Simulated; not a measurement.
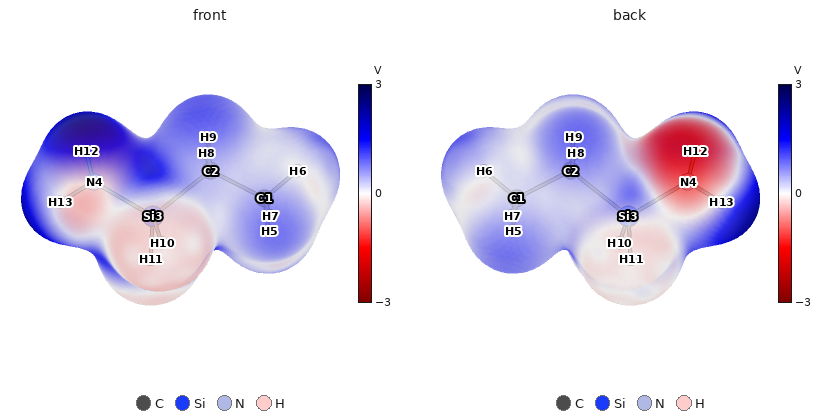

C2H9NSi (SMILES CC[SiH2]N). The electrostatic potential painted on the density surface at 0.004 e/bohr³, seen from the front and from behind; the colour scale runs from red (negative) to blue (positive).

Geometry: PBE0-D4/def2-TZVP.

Computed with RKS PBE0-D4/def2-TZVPP.

```yaml
atoms:
  - { symbol: C, position_ang: [-1.3222, 1.3304, -0.5209] }
  - { symbol: C, position_ang: [-0.6600, 0.3456, 0.4384] }
  - { symbol: Si, position_ang: [0.7681, -0.5855, -0.3318] }
  - { symbol: N, position_ang: [1.4816, -1.6462, 0.8243] }
  - { symbol: H, position_ang: [-1.7335, 0.8194, -1.3957] }
  - { symbol: H, position_ang: [-2.1432, 1.8707, -0.0430] }
  - { symbol: H, position_ang: [-0.6089, 2.0740, -0.8861] }
  - { symbol: H, position_ang: [-1.3852, -0.3872, 0.8070] }
  - { symbol: H, position_ang: [-0.2870, 0.8737, 1.3243] }
  - { symbol: H, position_ang: [1.7037, 0.4311, -0.9115] }
  - { symbol: H, position_ang: [0.3079, -1.4469, -1.4568] }
  - { symbol: H, position_ang: [1.8904, -1.2729, 1.6664] }
  - { symbol: H, position_ang: [2.0088, -2.4409, 0.5002] }
```

Question: Where is the surface potential most negative and most positive?

Answer: The most negative region (about −1.5 V) lies over N4, the most positive (about +2.4 V) over H12 and H13. N4 is a likely acceptor of a hydrogen bond.

Cost: a run of the PBE0-D4/def2-TZVPP single point behind this (13 atoms in its input) needed 2.7 s on 4 threads of Arm Neoverse V1. The command was `dft run in.yaml --threads 4 --pin off --events-out ev --progress --plain --max-ram 10444MiB`. The host was shared, and the program was a development build.
